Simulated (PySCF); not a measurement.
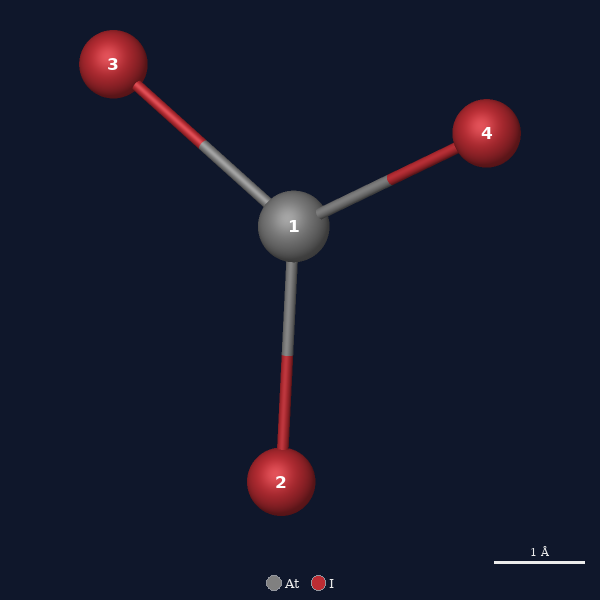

The atoms are numbered. The computed structure is the end point of a PBE0/def2-SVP with core potentials optimisation.

Question: What is the geometry at At1?

Answer: At1 has 3 neighbours (I2 at 2.91, I3 at 2.91, I4 at 2.91 Å); the arrangement is trigonal planar.

Its softest mode lies under 30 cm⁻¹, so another, bent or twisted shape can't be ruled out.

The calculation behind this (4 atoms in its input) took 41 s of wall time on 2 threads of Arm Neoverse V1. The host was shared with other jobs.
